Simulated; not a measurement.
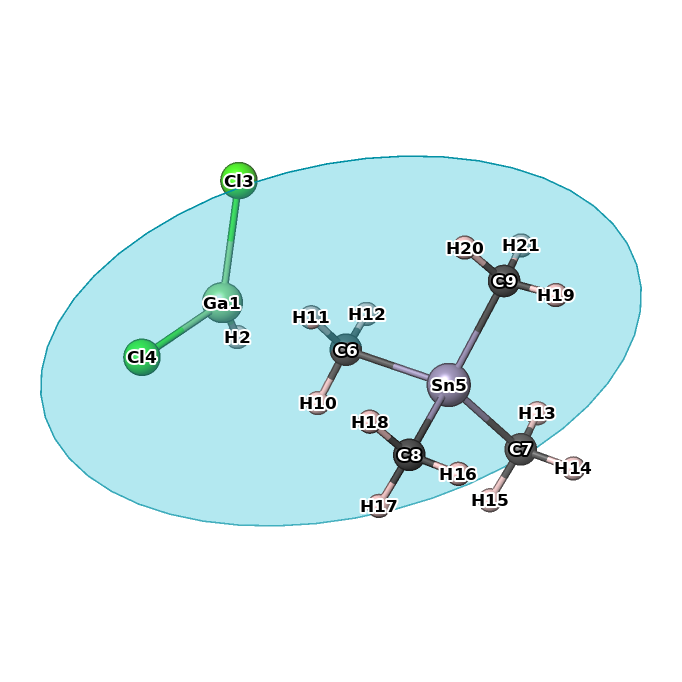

A disc through the centre of mass is drawn in. Atoms fade into the background with distance from the viewer. The geometry was computed by an optimisation with PBE0-D4/def2-TZVP.

**Is the plane of the disc a mirror plane of the structure?**

No. The point group is Cs, with 1 mirror plane, and this plane isn't one of its mirror planes.

Run time: the calculation behind this (21 atoms in its input) took 1.7 s of wall time on one NVIDIA H100 GPU, with 11 threads of AMD EPYC 7R13. The host was shared, so the time is rough. The program was a development build.
